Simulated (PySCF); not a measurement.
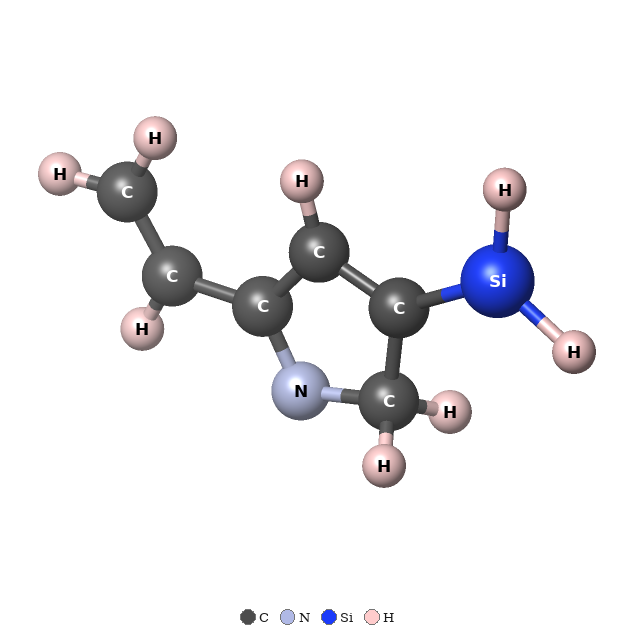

The species is neutral and a spin doublet. Computed geometry: GFN2-xTB optimisation. No frequency run is at hand to confirm it as a minimum. Level of theory: UKS B3LYP, pcH-1 on C H N Si, non-relativistic (PySCF 2.14.0).

What does the calculation give?

The species is C₆H₈NSi (`C=CC1=NCC([SiH2])=C1`).
- ⟨S²⟩ of the determinant: 0.777
- isotropic g value: 2.00372

The geometry is semi-empirical. Around Si such bond lengths and angles can be off by a tenth of an ångström or more and by several degrees, and values that hang on the shape move with them.

Timing: the PySCF run behind this (16 atoms in its input) needed 1.8 min of wall time on one thread of Arm Neoverse V1, with a peak memory of 0.96 GiB. The host was shared with other jobs.
